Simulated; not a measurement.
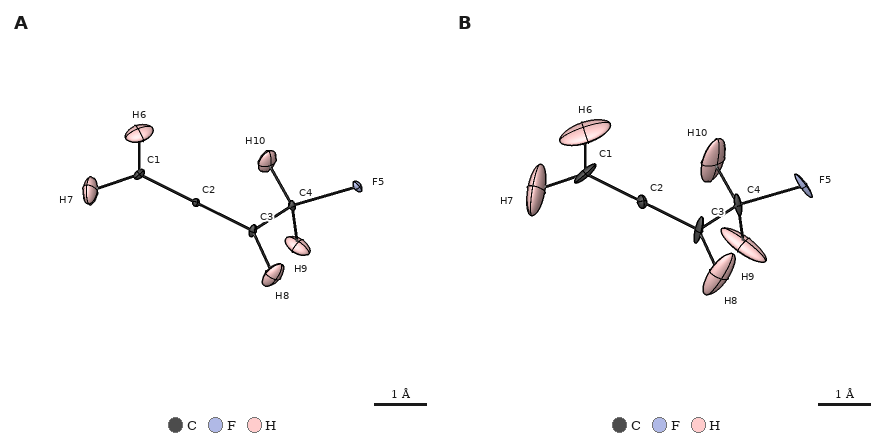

Displacement ellipsoids at the 50 % level, from the internal vibrations of the free molecule (harmonic, no overall translation or rotation; no half-axis is drawn under 0.075 Å). Vibrations computed with RKS PBE0-D4/def2-TZVP. One panel is for 100 K, the other for 600 K.

> Which panel is for 600 K?

B.

> How much does the mean-square displacement of F5 grow, and why?

U_eq goes from 0.0030 to 0.0146 Å², a factor of 4.8. Modes below kT (417 cm⁻¹ at 600 K) grow about in proportion to T, and the lowest lies at 81 cm⁻¹; the mean-square amplitude of a mode is its zero-point value times coth(ħω/2kT), which comes close to 1 only above about 3kT.

Cost: the PBE0-D4/def2-TZVP vibrational analysis behind this (10 atoms in its input) took 1.7 min (wall time) on 4 threads (processor not recorded). The program was a development build.
